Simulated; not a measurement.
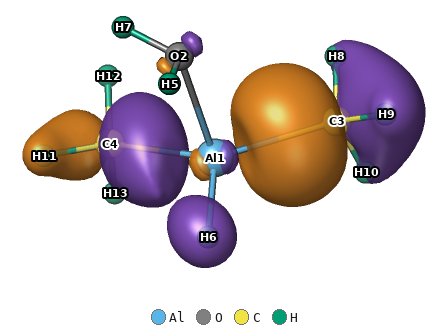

Figure 1: C2H9AlO. The HOMO at ±0.15 Å⁻³ᐟ² (orange and purple are the two phases), seen from one side.

The product side of a reaction path; geometry: PBE0-D4/def2-TZVP.

Theory: RKS PBE0-D4/def2-TZVPP.

Input file:

```
crystal:
  periodic: [false, false, false]
  atoms:
    - {symbol: Al, position_ang: [-0.160781, 0.249285, 0.488664]}
    - {symbol: O, position_ang: [1.854286, 0.040342, 0.186326]}
    - {symbol: C, position_ang: [-0.772106, -1.592942, 0.781295]}
    - {symbol: C, position_ang: [-0.583919, 1.133486, -1.225840]}
    - {symbol: H, position_ang: [2.315470, 0.540836, 0.869117]}
    - {symbol: H, position_ang: [0.033053, 1.192482, 1.782433]}
    - {symbol: H, position_ang: [2.117420, 0.406132, -0.665590]}
    - {symbol: H, position_ang: [-0.620097, -2.226021, -0.099169]}
    - {symbol: H, position_ang: [-0.262601, -2.071564, 1.623610]}
    - {symbol: H, position_ang: [-1.844087, -1.618947, 1.006832]}
    - {symbol: H, position_ang: [-0.072520, 2.093475, -1.359611]}
    - {symbol: H, position_ang: [-0.347787, 0.505357, -2.093510]}
    - {symbol: H, position_ang: [-1.656232, 1.347978, -1.294658]}
basis:
  gaussian: {orbitals: def2-TZVPP}
hamiltonian: {xc: pbe0, dispersion: d4}
output: {orbitals: {seedname: orbitals}}
```

Launched as:

```sh
dft run in.yaml --threads 4 --pin off --events-out ev --progress --plain --max-ram 9574MiB
```

> Describe this orbital and give its energy.

It lies mainly on C3 (about 40 %), Al1 (about 20 %) and C4 (about 15 %). Its energy is −7.06 eV.

Run time: the PBE0-D4/def2-TZVPP run behind this (13 atoms in its input) took 2.6 s of wall time on 4 threads of Arm Neoverse V1. The host was shared, so the time is rough. The program was a development build.
